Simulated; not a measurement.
**La on Pt(100): change of the work function**

How does La on the hollow site change the work function of Pt(100) as the layer fills?

Main program and level: unnamed code; plane-wave DFT, PBE, built-in PAW.

## (1) The structure

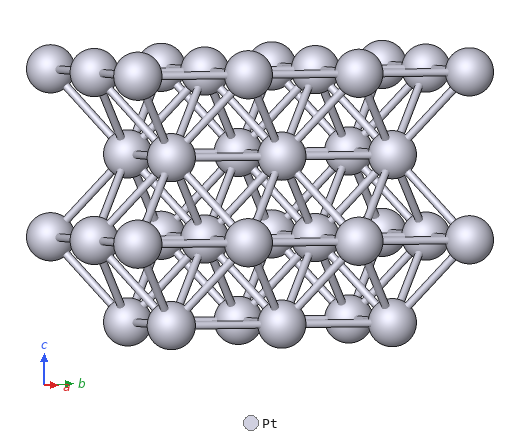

The starting structure, seen from the side, with the c axis up (platinum light grey). 2×3×1 cells are drawn. Some periodic images of atoms are drawn too.

The cell holds 4 atoms: 4 Pt. Cell: a = 2.772 Å, b = 2.772 Å, c = 23.880 Å, α = 90.0°, β = 90.0°, γ = 90.0°. Vacuum lies along c.

## (2) The clean slab

The bare slab comes first, as the zero from which every change is counted. The two lowest layers are held at bulk places and the upper ones relax. The dipole correction removes the false field that a one-sided slab makes across the periodic vacuum, so each face gets a flat vacuum level of its own.

input.yaml reads:

```yaml
crystal:
  lattice:
    - [2.7718585823, 0.0, 0.0]
    - [0.0, 2.7718585823, 0.0]
    - [0.0, 0.0, 23.88]
  atoms:
    - { symbol: Pt, position: [0.5, 0.5, 0.3768844221] }
    - { symbol: Pt, position: [0.0, 0.0, 0.458961474] }
    - { symbol: Pt, position: [0.5, 0.5, 0.541038526] }
    - { symbol: Pt, position: [0.0, 0.0, 0.6231155779] }
kpoints:
  mp_grid: { grid: [12, 12, 1] }
hamiltonian:
  xc: pbe
scf:
  occupations: { method: fermi_dirac, width: 0.1 }
  convergence: { dr2_threshold: 1.0e-08 }
efield:
  axis: 3
  dipole_correction: true
  ramp_position: 0.97
  ramp_width: 0.06
relax:
  f_tol: 0.02
  max_steps: 60
  constraints: [{ sites: [0, 1] }]
output:
  write_potential: true
  write_density: true
  volumetric_format: npy
```

On the command line:

```bash
$ dft run input.yaml --threads 4 --pin off --max-ram 16384MiB --backend cpu --events-out ev --progress --plain --runs-dir out
```

Numbers of over 12 decimals in the logs are rounded to 6 here.

Output:

```text
Engine: dft, aarch64-unknown-linux-gnu
Pseudopotentials: kind: paw
Pseudopotential: Pt, paw, valence charge 18, recommended cutoff 420 eV (normal), Pt.paw
Functional definition: PBE
  parameter kappa = 0.804
  parameter beta = 0.066725
  exchange = pbe_x(kappa = kappa, mu = beta*pi^2/3)
  correlation = pbe_c(beta = beta)
Crystal: 4 atoms, lattice volume = 183.475 Å³
Basis set: ecut = 420 eV, 3659 PW (Γ), exchange–correlation on 40×40×320 points (8 copies of the dense FFT grid, shifted against one another)
Bands: 44, of which v1, the nominal top of the filled ones, is band 36 counted from 1 (35 counted from 0)
Symmetry: 8 space group operations
k-points: 28 of 144
Non-local potential: Pt, projectors of the file, l = 0: 3, l = 1: 2, l = 2: 2, l = 3: 1
PAW form: soft (Blöchl's): semilocal exchange-correlation on the pseudo side does not see the compensation charge
PAW one-centre angular grid: Pt, 590 points (default); XC on 64 Gauss nodes
Initial density: superposition of atomic densities (neutral atoms: chi_scale 0, normalization atom), corrected by the library's trained network
Initial wavefunctions: pseudopotential atomic-orbital guess
Functional: x = pbe(κ = 0.804, μ = 0.219515), c = pbe(β = 0.066725)
SCF iter   1: F=—  HF=-50090.468609 eV  |F-HF|=—  |Δ(HF+E_count)|=         —  Δρ=8.04e-3  dr2=7.30e-1  ethr=1.77e-3  p=0.000 e·Å  D=1.04e-13 V/Å  ΔV_dip=-0.00 eV  dr2_dipole=4.98e-7  V_vac-E_F(+/−)=5.19/5.19 eV  ⟨swp⟩=8.3  Hψ=5558  notcnv=0  defer=9
efield: sawtooth ramp at fractional position 0.9700 (set: `efield.ramp_position`, or a place that a band, a saddle search or an elastic batch's reference lends), width 0.0600; the density the first Hamiltonian is built on has a dipole p = 0.000 e·Å; the dipole correction subtracts the counter field D = 1.04e-13 V/Å, which shifts the + side's vacuum level by -0.00 eV against the − side's; the planar-averaged density in the ramp window peaks in size at 3.8e-6 e/Å³
preconditioner: auto → LDOS  [metal: Δε(μ)=0.022 eV  Ē_g=7.459 eV  σ=0.100 eV  W_gap=0.05  n_scr=36 (ndim 8)  ℏωp=17.3 eV  f_vac=0.607  D(μ)=6.87/eV (n_scr^D=54)  β→1.0]
SCF iter   2: F=—  HF=-50090.449355 eV  |F-HF|=—  |Δ(HF+E_count)|=   1.93e-2  Δρ=5.49e-3  dr2=9.54e-2  ethr=1.01e-3  p=0.000 e·Å  D=3.52e-5 V/Å  ΔV_dip=-0.00 eV  dr2_dipole=5.42e-7  V_vac-E_F(+/−)=5.66/5.67 eV  ⟨swp⟩=2.4  Hψ=1628  notcnv=0  defer=30
SCF iter   3: F=—  HF=-50090.441055 eV  |F-HF|=—  |Δ(HF+E_count)|=   8.30e-3  Δρ=1.95e-3  dr2=6.90e-2  ethr=1.33e-4  p=0.000 e·Å  D=4.87e-6 V/Å  ΔV_dip=-0.00 eV  dr2_dipole=4.18e-8  V_vac-E_F(+/−)=5.55/5.55 eV  ⟨swp⟩=2.0  Hψ=1911  notcnv=0  defer=30
SCF iter   4: F=—  HF=-50090.437309 eV  |F-HF|=—  |Δ(HF+E_count)|=   3.75e-3  Δρ=6.62e-4  dr2=1.10e-3  ethr=9.59e-5  p=0.000 e·Å  D=7.89e-7 V/Å  ΔV_dip=-0.00 eV  dr2_dipole=9.83e-10  V_vac-E_F(+/−)=5.66/5.66 eV  ⟨swp⟩=1.8  Hψ=1304  notcnv=0  defer=30
SCF iter   5: F=—  HF=-50090.437574 eV  |F-HF|=—  |Δ(HF+E_count)|=   2.65e-4  Δρ=2.48e-4  dr2=1.11e-4  ethr=1.52e-6  p=0.000 e·Å  D=8.19e-7 V/Å  ΔV_dip=-0.00 eV  dr2_dipole=2.05e-10  V_vac-E_F(+/−)=5.65/5.65 eV  ⟨swp⟩=2.8  Hψ=2122  notcnv=0  defer=30
SCF iter   6: F=—  HF=-50090.437595 eV  |F-HF|=—  |Δ(HF+E_count)|=   2.06e-5  Δρ=5.85e-5  dr2=1.53e-5  ethr=1.55e-7  p=-0.000 e·Å  D=-4.67e-8 V/Å  ΔV_dip=0.00 eV  dr2_dipole=3.46e-11  V_vac-E_F(+/−)=5.64/5.64 eV  ⟨swp⟩=2.1  Hψ=1826  notcnv=0  defer=30
SCF iter   7: F=—  HF=-50090.437619 eV  |F-HF|=—  |Δ(HF+E_count)|=   2.43e-5  Δρ=2.04e-5  dr2=1.14e-6  ethr=2.12e-8  p=-0.000 e·Å  D=-2.67e-7 V/Å  ΔV_dip=0.00 eV  dr2_dipole=3.82e-11  V_vac-E_F(+/−)=5.64/5.64 eV  ⟨swp⟩=2.3  Hψ=1864  notcnv=0  defer=30
SCF iter   8: F=—  HF=-50090.437617 eV  |F-HF|=—  |Δ(HF+E_count)|=   1.89e-6  Δρ=8.32e-6  dr2=3.11e-7  ethr=1.58e-9  p=0.000 e·Å  D=8.03e-9 V/Å  ΔV_dip=-0.00 eV  dr2_dipole=2.56e-13  V_vac-E_F(+/−)=5.64/5.64 eV  ⟨swp⟩=3.0  Hψ=2287  notcnv=0  defer=28
SCF iter   9: F=—  HF=-50090.437617 eV  |F-HF|=—  |Δ(HF+E_count)|=   1.58e-8  Δρ=1.89e-6  dr2=2.08e-8  ethr=4.31e-10  p=-0.000 e·Å  D=-4.39e-8 V/Å  ΔV_dip=0.00 eV  dr2_dipole=1.32e-12  V_vac-E_F(+/−)=5.64/5.64 eV  ⟨swp⟩=2.0  Hψ=1753  notcnv=0  defer=28
SCF iter  10: F=-50090.437617 eV  HF=-50090.437617 eV  |F-HF|=2.75e-9  |Δ(HF+E_count)|=   8.80e-9  Δρ=3.52e-7  dr2=3.02e-10  ethr=1.39e-11  p=-0.000 e·Å  D=-1.79e-8 V/Å  ΔV_dip=0.00 eV  dr2_dipole=1.19e-13  V_vac-E_F(+/−)=5.64/5.64 eV  ⟨swp⟩=10.2  Hψ=8697  notcnv=0
SCF 1 converged in 10 iterations: F = -50090.437617 eV  dr2 = 3.02e-10
  greatest PAW one-centre occupation: 1.000 electrons in one spin orbital (limit 2), on the Pt atom at site 2 (counted from 0), in its partial waves of l = 0
relax step   1: F+E_penalty+E_count = -50090.43761743 eV  Δ(F+E_penalty+E_count) = +0.000e0 eV  max|allowed force component| = 2.113e-1 eV/Å  Δτ_max = 0.0000 Å  (10 SCF iters, accepted)
Initial density: handed on by an earlier stage of this run
Initial wavefunctions: those handed on with the density
iter 1 solved again at ethr=1.68e-4 eV; its pass at ethr=3.10e-3 eV (dr2=1.21e-1 eV) is discarded
SCF iter   1: F=—  HF=-50090.448861 eV  |F-HF|=—  |Δ(HF+E_count)|=         —  Δρ=7.20e-3  dr2=1.44e-1  ethr=1.68e-4  p=0.000 e·Å  D=1.16e-7 V/Å  ΔV_dip=-0.00 eV  dr2_dipole=2.86e-2  V_vac-E_F(+/−)=5.68/5.68 eV  ⟨swp⟩=2.0  Hψ=4900  notcnv=0  defer=32
efield: sawtooth ramp at fractional position 0.9700 (set: `efield.ramp_position`, or a place that a band, a saddle search or an elastic batch's reference lends), width 0.0600; the density the first Hamiltonian is built on has a dipole p = 0.000 e·Å; the dipole correction subtracts the counter field D = 1.16e-7 V/Å, which shifts the + side's vacuum level by -0.00 eV against the − side's; the planar-averaged density in the ramp window peaks in size at 7.2e-7 e/Å³
eigensolver tolerance schedule calibrated: the retry pair's looser diagonalisation under-reported the residual by θ = 0.16 (0.12/decade); ethr = c·dr2/N_el runs at the constant in force after the calibration composes with the one it found (an armed cap, an earlier calibration), c = 6.5e-2
preconditioner: auto → LDOS  [metal: Δε(μ)=0.007 eV  Ē_g=7.403 eV  σ=0.100 eV  W_gap=0.02  n_scr=36 (ndim 8)  ℏωp=17.3 eV  f_vac=0.602  D(μ)=7.40/eV (n_scr^D=64)  β→1.0]
SCF iter   2: F=—  HF=-50090.446790 eV  |F-HF|=—  |Δ(HF+E_count)|=   2.07e-3  Δρ=3.16e-3  dr2=5.27e-2  ethr=1.30e-4  p=0.004 e·Å  D=4.28e-3 V/Å  ΔV_dip=-0.10 eV  dr2_dipole=1.12e-2  V_vac-E_F(+/−)=5.57/5.67 eV  ⟨swp⟩=2.0  Hψ=2079  notcnv=0  defer=32
[...]
SCF iter   4: F=—  HF=-50090.445358 eV  |F-HF|=—  |Δ(HF+E_count)|=   1.13e-3  Δρ=1.63e-4  dr2=6.22e-5  ethr=9.24e-6  p=-0.000 e·Å  D=-5.09e-5 V/Å  ΔV_dip=0.00 eV  dr2_dipole=3.74e-6  V_vac-E_F(+/−)=5.65/5.65 eV  ⟨swp⟩=2.0  Hψ=1819  notcnv=0  defer=33
SCF iter   5: F=—  HF=-50090.445347 eV  |F-HF|=—  |Δ(HF+E_count)|=   1.14e-5  Δρ=5.80e-5  dr2=2.88e-5  ethr=8.64e-8  p=-0.000 e·Å  D=-5.54e-5 V/Å  ΔV_dip=0.00 eV  dr2_dipole=1.59e-7  V_vac-E_F(+/−)=5.65/5.65 eV  ⟨swp⟩=3.0  Hψ=2355  notcnv=0  defer=33
SCF iter   6: F=—  HF=-50090.445350 eV  |F-HF|=—  |Δ(HF+E_count)|=   3.11e-6  Δρ=2.93e-5  dr2=1.00e-5  ethr=4.00e-8  p=-0.000 e·Å  D=-9.50e-5 V/Å  ΔV_dip=0.00 eV  dr2_dipole=4.97e-10  V_vac-E_F(+/−)=5.65/5.65 eV  ⟨swp⟩=1.0  Hψ=1199  notcnv=0  defer=33
SCF iter   7: F=—  HF=-50090.445343 eV  |F-HF|=—  |Δ(HF+E_count)|=   6.53e-6  Δρ=1.44e-5  dr2=1.38e-6  ethr=1.39e-8  p=-0.000 e·Å  D=-1.18e-4 V/Å  ΔV_dip=0.00 eV  dr2_dipole=5.10e-9  V_vac-E_F(+/−)=5.65/5.65 eV  ⟨swp⟩=1.1  Hψ=1219  notcnv=0  defer=33
SCF iter   8: F=—  HF=-50090.445344 eV  |F-HF|=—  |Δ(HF+E_count)|=   6.77e-7  Δρ=5.00e-6  dr2=9.92e-8  ethr=1.91e-9  p=-0.000 e·Å  D=-1.35e-4 V/Å  ΔV_dip=0.00 eV  dr2_dipole=3.42e-10  V_vac-E_F(+/−)=5.65/5.65 eV  ⟨swp⟩=2.0  Hψ=1449  notcnv=0  defer=33
SCF iter   9: F=—  HF=-50090.445344 eV  |F-HF|=—  |Δ(HF+E_count)|=   1.17e-7  Δρ=1.59e-6  dr2=1.06e-8  ethr=1.38e-10  p=-0.000 e·Å  D=-1.32e-4 V/Å  ΔV_dip=0.00 eV  dr2_dipole=1.56e-10  V_vac-E_F(+/−)=5.65/5.65 eV  ⟨swp⟩=2.1  Hψ=1693  notcnv=0  defer=33
SCF iter  10: F=-50090.445344 eV  HF=-50090.445344 eV  |F-HF|=4.93e-9  |Δ(HF+E_count)|=   2.56e-8  Δρ=6.75e-7  dr2=2.59e-9  ethr=1.39e-11  p=-0.000 e·Å  D=-1.31e-4 V/Å  ΔV_dip=0.00 eV  dr2_dipole=4.34e-11  V_vac-E_F(+/−)=5.65/5.65 eV  ⟨swp⟩=9.1  Hψ=7976  notcnv=0
SCF 3 converged in 10 iterations: F = -50090.445344 eV  dr2 = 2.59e-9
relax step   3: F+E_penalty+E_count = -50090.44534417 eV  Δ(F+E_penalty+E_count) = -7.708e-3 eV  max|allowed force component| = 2.648e-2 eV/Å  Δτ_max = 0.0673 Å  (10 SCF iters, accepted)
SCF iter   1: F=—  HF=-50090.445437 eV  |F-HF|=—  |Δ(HF+E_count)|=         —  Δρ=3.18e-4  dr2=1.94e-4  ethr=7.05e-6  p=-0.000 e·Å  D=-1.31e-4 V/Å  ΔV_dip=0.00 eV  dr2_dipole=2.64e-5  V_vac-E_F(+/−)=5.66/5.65 eV  ⟨swp⟩=2.1  Hψ=2394  notcnv=0  defer=32
efield: sawtooth ramp at fractional position 0.9700 (set: `efield.ramp_position`, or a place that a band, a saddle search or an elastic batch's reference lends), width 0.0600; the density the first Hamiltonian is built on has a dipole p = -0.000 e·Å; the dipole correction subtracts the counter field D = -1.31e-4 V/Å, which shifts the + side's vacuum level by +0.00 eV against the − side's; the planar-averaged density in the ramp window peaks in size at 4.8e-7 e/Å³
preconditioner: auto → LDOS  [metal: Δε(μ)=0.022 eV  Ē_g=7.459 eV  σ=0.100 eV  W_gap=0.06  n_scr=36 (ndim 8)  ℏωp=17.3 eV  f_vac=0.605  D(μ)=7.26/eV (n_scr^D=64)  β→1.0]
SCF iter   2: F=—  HF=-50090.445425 eV  |F-HF|=—  |Δ(HF+E_count)|=   1.19e-5  Δρ=1.34e-4  dr2=8.54e-5  ethr=2.70e-7  p=0.000 e·Å  D=5.04e-5 V/Å  ΔV_dip=-0.00 eV  dr2_dipole=1.99e-5  V_vac-E_F(+/−)=5.65/5.65 eV  ⟨swp⟩=2.9  Hψ=2553  notcnv=0  defer=32
SCF iter   3: F=—  HF=-50090.445416 eV  |F-HF|=—  |Δ(HF+E_count)|=   9.02e-6  Δρ=4.28e-5  dr2=1.09e-5  ethr=1.19e-7  p=-0.000 e·Å  D=-1.63e-4 V/Å  ΔV_dip=0.00 eV  dr2_dipole=2.88e-7  V_vac-E_F(+/−)=5.66/5.65 eV  ⟨swp⟩=2.0  Hψ=1825  notcnv=0  defer=32
SCF iter   4: F=—  HF=-50090.445411 eV  |F-HF|=—  |Δ(HF+E_count)|=   5.54e-6  Δρ=1.49e-5  dr2=5.94e-7  ethr=1.51e-8  p=-0.000 e·Å  D=-1.36e-4 V/Å  ΔV_dip=0.00 eV  dr2_dipole=3.80e-9  V_vac-E_F(+/−)=5.66/5.65 eV  ⟨swp⟩=2.0  Hψ=1747  notcnv=0  defer=32
SCF iter   5: F=—  HF=-50090.445412 eV  |F-HF|=—  |Δ(HF+E_count)|=   1.84e-6  Δρ=5.87e-6  dr2=3.03e-7  ethr=8.25e-10  p=-0.000 e·Å  D=-1.31e-4 V/Å  ΔV_dip=0.00 eV  dr2_dipole=1.47e-9  V_vac-E_F(+/−)=5.66/5.65 eV  ⟨swp⟩=2.9  Hψ=2117  notcnv=0  defer=32
SCF iter   6: F=—  HF=-50090.445412 eV  |F-HF|=—  |Δ(HF+E_count)|=   4.17e-8  Δρ=3.53e-6  dr2=1.11e-7  ethr=4.20e-10  p=-0.000 e·Å  D=-1.33e-4 V/Å  ΔV_dip=0.00 eV  dr2_dipole=7.73e-10  V_vac-E_F(+/−)=5.66/5.65 eV  ⟨swp⟩=1.1  Hψ=1201  notcnv=0  defer=32
SCF iter   7: F=-50090.445413 eV  HF=-50090.445413 eV  |F-HF|=8.53e-9  |Δ(HF+E_count)|=   3.68e-8  Δρ=1.34e-6  dr2=8.34e-9  ethr=1.39e-11  p=-0.000 e·Å  D=-1.32e-4 V/Å  ΔV_dip=0.00 eV  dr2_dipole=3.90e-12  V_vac-E_F(+/−)=5.66/5.65 eV  ⟨swp⟩=9.0  Hψ=8757  notcnv=0
SCF 4 converged in 7 iterations: F = -50090.445413 eV  dr2 = 8.34e-9
relax step   4: F+E_penalty+E_count = -50090.44541254 eV  Δ(F+E_penalty+E_count) = -6.837e-5 eV  max|allowed force component| = 8.249e-4 eV/Å  Δτ_max = 0.0046 Å  (7 SCF iters, accepted)
NSCF: frozen V_eff on 28 k-points
the band table was solved once a step of the walk had ended and its energy, with any forces and stress, was formed, with the checks that follow a solve (6532 applications of the Hamiltonian). They found nothing against the state; the energy, forces and stress were not computed again (output.eigenvalues in the input reference)
WARN: The output density's exchange-correlation potential varies sharply where the density is thin. Do not read a vacuum level from v_tot or v_xc, or from such a field of the output density. On a cell that repeats whose density bears no net charge and no dipole along the vacuum's axis use v_es (v_loc + v_h of the components); under efield.dipole_correction with no amplitude use v_es + v_field, which holds any externa [...]
SCF converged after 7 iterations
Free energy (F): -50090.445413 eV
Harris-Foulkes:  -50090.445413 eV  (|F-HF|=8.53e-9)
Internal energy: -50090.216692 eV  (E = F + TS)
E sigma→0 (E₀):  -50090.331052 eV
Entropy (-TS):   -0.228721 eV (-57.180 meV/atom)
Fermi energy:    3.855133 eV
Dipole field:    D = -0.000129 V/Å  (p = -0.000131 e·Å, saw-weighted, corrected)
Work function:   Φ+ = 5.6553 eV   Φ− = 5.6522 eV
Levels:          The Fermi level and band energies are counted from a zero that moves with the ramp; work functions are not
--- Per-component energies (eV) ---
  E_band       = -1889.403345
  E_kinetic    = 2546.711662
  E_local      = -116444.306202  (includes V_loc(G=0)·N_el)
  E_nonlocal   = 801.046174
  E_hartree    = 56784.297527
  E_xc         = -1043.845394
  E_vxc        = -1206.741734  (∫ρ·V_xc dr)
  E_paw        = -37816.425362  (= ΣΔE_a)
  E_vpaw       = -1154.697666  (= ΣTr[D̂ρ^β])
  E_aug_tail   = 0.000804  (compensation charges beyond the density's cutoff)
  E_efield     = 0.000000  (sawtooth field / dipole correction)
  E_vefield    = 0.000241  (∫n·V_field dr)
  E_ewald      = 45082.304099
  E_smearing   = -0.228721  (= −TS)
  E_closure    = -0.000000  (closes the sum)
  Σ components = -50090.445413   (vs F -50090.445413, Δ=0.00e0)
--- Forces (eV/Å), atoms counted from 1 ---
  atom   1  Pt    -0.00000000     0.00000000    -0.09145915
  atom   2  Pt     0.00000000     0.00000000     0.09063185
  atom   3  Pt     0.00000000     0.00000000     0.00002566
  atom   4  Pt     0.00000000     0.00000000     0.00082491
  max |Σ_I F_I| component: 2.33e-5 eV/Å
--- Band table (eV; the first three rows and the last of 28) ---
  k-point 0: bands = [... 32 lower, 3.1245, 3.2159, 3.2159, 3.8341, 4.0018, 4.1157, 4.1157, 4.1269, ... 4 higher]
  k-point 1: bands = [... 32 lower, 2.7441, 2.7810, 3.4747, 3.5937, 3.6566, 3.8896, 4.1778, 4.7078, ... 4 higher]
  k-point 2: bands = [... 32 lower, 2.4631, 2.4811, 3.4027, 3.4128, 3.4257, 3.8354, 4.1687, 5.6199, ... 4 higher]
  k-point 27: bands = [... 32 lower, 4.3781, 4.3925, 4.9579, 4.9788, 7.2040, 7.2040, 9.9928, 9.9928, ... 4 higher]
--- Relaxed structure (4 steps of the walk, 4 accepted, 0 SCFs on fresh bases) ---
  F+E_penalty+E_count = -50090.44541254 eV   max|allowed force component| = 8.249e-4 eV/Å
  atoms:
    - { symbol: Pt, position: [0.5, 0.5, 0.3768844221] }
    - { symbol: Pt, position: [0.0, 0.0, 0.458961474] }
    - { symbol: Pt, position: [0.5, 0.5, 0.542925] }
    - { symbol: Pt, position: [0, 0.0, 0.625565] }
```

Elapsed: 26 s, on 4 threads of Arm Neoverse V1, shared host; peak memory 0.53 GiB; 1.7 min of CPU time.

The steps of the relaxation:

| step | energy less that of the first step (eV) | largest force component (eV/Å) |
| --- | --- | --- |
| 1 | 0.0000 | 0.2113 |
| 2 | 0.0000 | 0.1645 |
| 3 | -0.0077 | 0.0265 |
| 4 | -0.0078 | 0.0008 |

The run keeps the 8 symmetry operations that it works with, so distortions that break them were not tested.

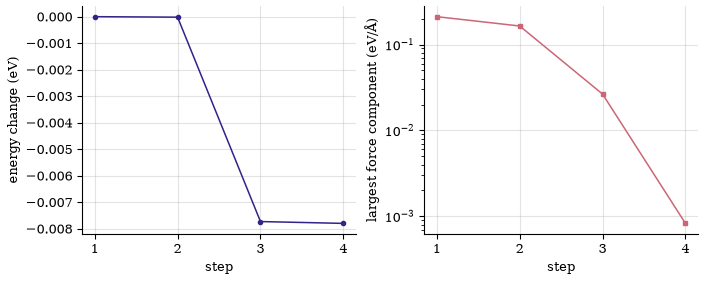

Energy and largest force along the relaxation.

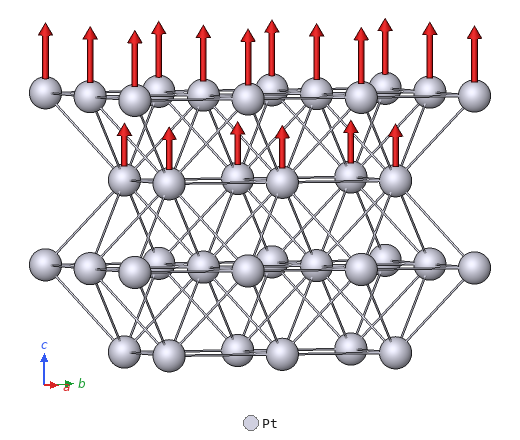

Displacements in the relaxation, exaggerated; the longest in the cell stands for 0.06 Å. 2×3×1 cells are drawn. Some periodic images of atoms are drawn too.

The atoms that moved most (Å):

```csv
atom,dx,dy,dz,length
Pt4,0.000,0.000,0.058,0.058
Pt3,0.000,0.000,0.045,0.045
```

Final coordinates:

```cif
data_structure
_symmetry_space_group_name_H-M 'P 1'
_symmetry_Int_Tables_number 1
_cell_length_a 2.7719
_cell_length_b 2.7719
_cell_length_c 23.8800
_cell_angle_alpha 90.000
_cell_angle_beta 90.000
_cell_angle_gamma 90.000
_cell_volume 183.47
loop_
_atom_site_label
_atom_site_type_symbol
_atom_site_fract_x
_atom_site_fract_y
_atom_site_fract_z
_atom_site_occupancy
Pt1 Pt 0.50000 0.50000 0.37688 1
Pt2 Pt 0.00000 0.00000 0.45896 1
Pt3 Pt 0.50000 0.50000 0.54293 1
Pt4 Pt 0.00000 0.00000 0.62557 1
```

This step gave:

- energy at zero smearing: -50090.3311 eV
- work function, upper face: 5.655 eV
- dipole along the normal: -1.31e-4 e·Å

Running mean over 1.96 Å of the planar mean; the ramp of the sawtooth is left out. Electron's electrostatic potential energy less the Fermi level against z:

```csv
z (Å),electron's electrostatic potential energy less the Fermi level (eV)
4,5.65
6,5.61
8,-3.03
10,-12.0
12,-11.7
14,-11.8
16,-2.23
18,5.62
20,5.66
```

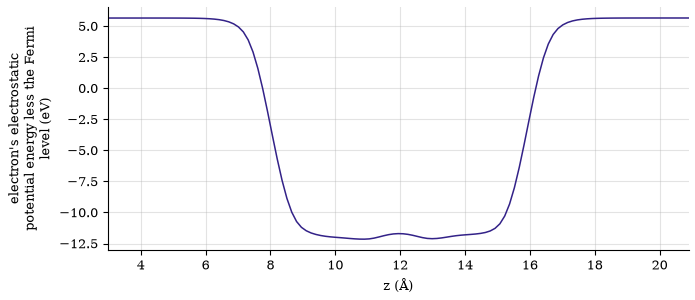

Electron's electrostatic potential energy less the Fermi level, plotted against z.

The relaxation took 4 steps and lowered the energy by 0.0078 eV; the largest force on the free atoms ends at 8.2e-4 eV/Å.

The work function of the upper face is 5.66 eV.

[end of part 1 of 3]

[Logs are printed without paths, hosts, clocks, repeated set-up lines and the standing remarks that a program may print on its own settings, such as how far it seeks lower states.]

[Hosts, paths, dates, database ids (printed as entryN), source tags and the programs' standing remarks are cut or masked in the printed files.]

[Maps of the electrostatic potential energy from the program leave out the sawtooth potential of an applied field or a dipole correction, so their vacuum need not be flat; planar profiles and work functions include it.]
